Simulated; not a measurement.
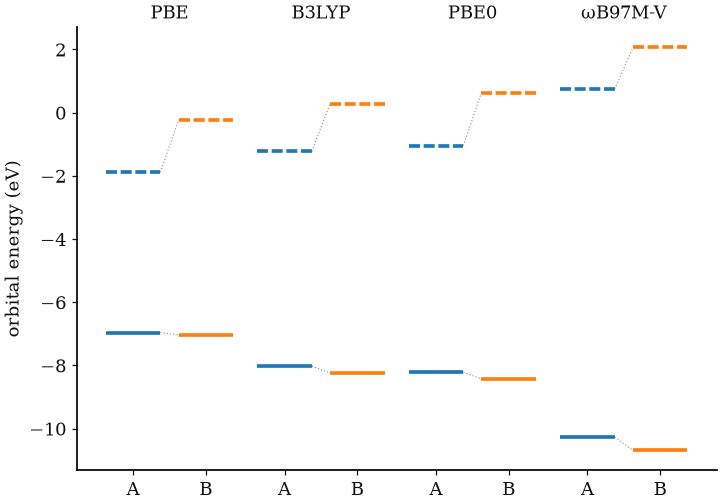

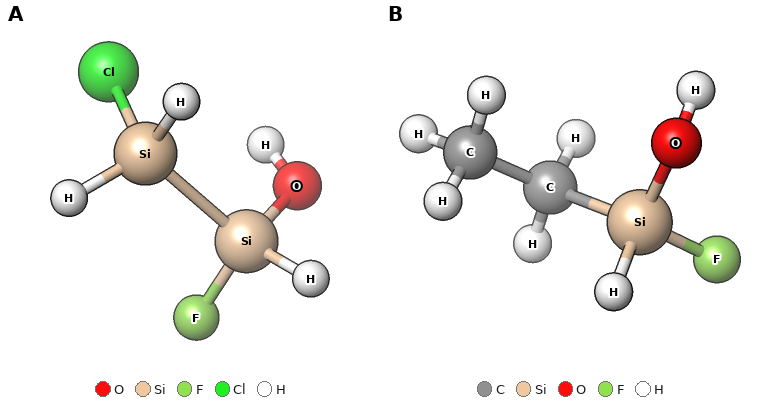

One change: A, Si₂H₄OClF (SMILES O[Si@H](F)[SiH2]Cl), becomes B, C₂H₇FOSi (SMILES CC[Si@H](O)F). SiH₂Cl (bound through Si) on Si is replaced by C₂H₅. HOMO (solid) and LUMO (dashed) computed in def2-TZVPP at PBE0-D4/def2-TZVP geometries, both minima by their frequencies, gas phase. Empty levels above zero depend strongly on the basis.

Q: What does the change do to HOMO and LUMO?

A: PBE: the HOMO falls by 0.07 eV, the LUMO rises by 1.66 eV, and the separation goes from 5.08 to 6.80 eV. B3LYP: the HOMO falls by 0.21 eV, the LUMO rises by 1.50 eV, and the separation goes from 6.80 to 8.51 eV. PBE0: the HOMO falls by 0.21 eV, the LUMO rises by 1.68 eV, and the separation goes from 7.17 to 9.06 eV. ωB97M-V: the HOMO falls by 0.41 eV, the LUMO rises by 1.31 eV, and the separation goes from 11.03 to 12.75 eV.

Q: Do the functionals agree on the effect?

A: They agree on the direction for both levels; the HOMO shift lies between −0.41 and −0.07 eV and the LUMO shift between 1.31 and 1.68 eV, while the separations themselves differ by up to 6.0 eV between functionals.

Caveats: one conformer of each flexible molecule.
